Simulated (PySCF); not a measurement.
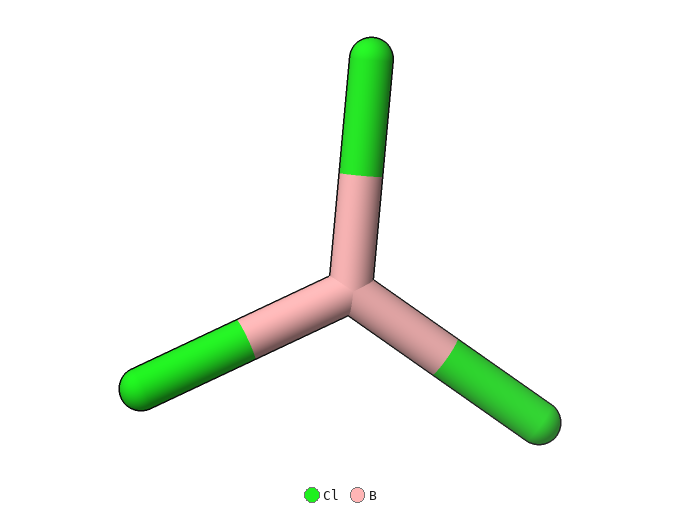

The computed structure is the end point of a PBE0-D3(BJ)/def2-SVP optimisation. No frequency run is at hand to confirm it as a minimum. Properties computed with CAM-B3LYP/def2-SVPD, gas phase (PySCF 2.14.0). Excitations: vertical, linear response.

Predict the main results.

The species is BCl₃ (`ClB(Cl)Cl`).
- HOMO energy (Kohn–Sham orbital): −10.55 eV
- LUMO energy (Kohn–Sham orbital): −0.70 eV
- HOMO–LUMO gap: 9.85 eV
- mean static polarisability: 54.6 bohr³
- lowest vertical singlet excitation: 5.86 eV
- its oscillator strength: 0.000
- brightest of the 10 lowest singlets: 9.04 eV
- its oscillator strength: 0.18

Time and hardware: the TDDFT CAM-B3LYP/def2-SVPD run behind this (4 atoms in its input) took 19 s of wall time on one thread of AMD EPYC 7R13, with a peak memory of 0.43 GiB. The host was shared with other jobs.
